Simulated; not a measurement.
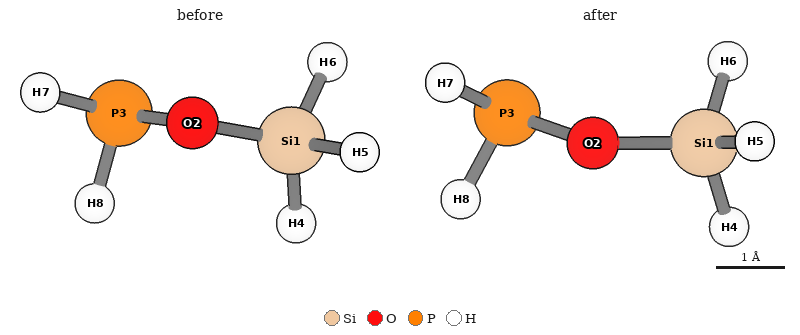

The structure of SiPH5O (coarse preliminary run) before (left) and after (right) a relaxation, at one scale.

Style: ball-and-stick. Shown at a tilt.

The start comes from a force field.

Level of theory: RKS PBE-D4/def2-SVP.

Input file:
```yaml
crystal:
  periodic: [false, false, false]
  atoms:
    - {symbol: Si, position_ang: [-0.612600, 0.827200, -0.452800]}
    - {symbol: O, position_ang: [0.798400, 0.168000, -0.101900]}
    - {symbol: P, position_ang: [0.642500, -0.992300, 1.003000]}
    - {symbol: H, position_ang: [-1.535000, -0.130400, -1.004900]}
    - {symbol: H, position_ang: [-0.456200, 1.900300, -1.526300]}
    - {symbol: H, position_ang: [-1.251600, 1.544400, 0.730700]}
    - {symbol: H, position_ang: [2.077100, -1.306400, 1.144500]}
    - {symbol: H, position_ang: [0.429600, -2.068000, 0.151800]}
basis:
  gaussian: {orbitals: def2-SVP}
hamiltonian: {xc: pbe, dispersion: d4}
relax: {f_tol: 0.03, max_steps: 200}
```

Run as
```bash
dft run in.yaml --threads 2 --pin off --events-out ev --progress --plain --max-ram 4352MiB
```

### Describe what moved and what it gained.

The largest move after the best rigid fit is that of H8, 0.51 Å. By element the largest moves are H 0.51 Å, O 0.36 Å, Si 0.19 Å, P 0.18 Å. Some distances before and after: Si1–P3 2.647 → 3.009 Å, Si1–O2 1.596 → 1.689 Å, O2–P3 1.610 → 1.689 Å, Si1–H4 1.440 → 1.507 Å. Bond angles that change, for instance: Si1–O2–P3 111.3° → 125.9°, H5–Si1–H6 105.0° → 110.3°, O2–Si1–H5 110.8° → 106.4°. Among other motions, torsion angles change about O2–P3 by about 25°, Si1–O2 by about 20°. Over 6 geometry steps the energy falls by 53.0 kJ/mol. Largest force component: 3.6 eV/Å at the start, 0.029 eV/Å at the end. The run took 6.5 s on 2 threads of AMD EPYC 7B13 (shared host).
